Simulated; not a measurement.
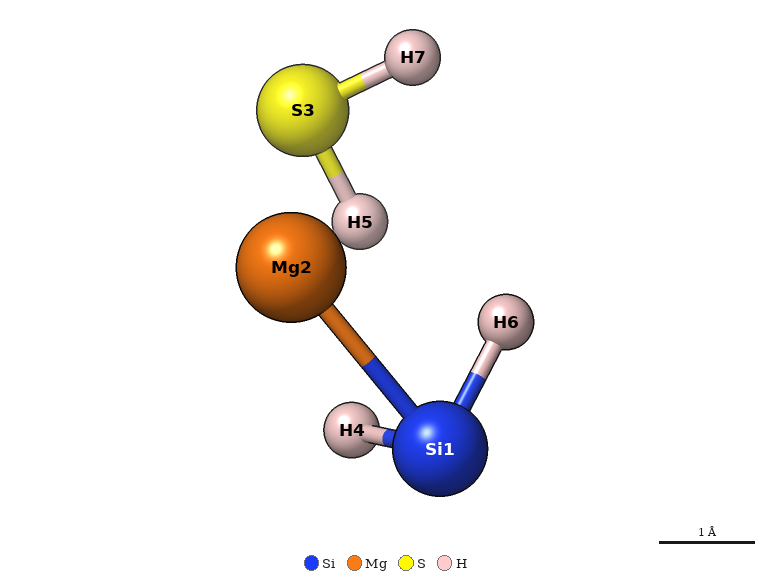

The atoms are numbered. The geometry was computed by an optimisation with PBE0-D4/def2-TZVP. No frequency run is at hand to confirm it as a minimum.

List the bonds and their lengths.

```json
{"bond": "Si1–Mg2", "length (Å)": "2.514"}
{"bond": "Si1–H4", "length (Å)": "1.561"}
{"bond": "Si1–H6", "length (Å)": "1.560"}
{"bond": "S3–H5", "length (Å)": "1.348"}
{"bond": "S3–H7", "length (Å)": "1.343"}
```

Time and hardware: the PBE0-D4/def2-TZVP run behind this (7 atoms in its input) needed 32 s on 2 threads of AMD EPYC 9R45. The host was shared with other jobs. The program was a development build.
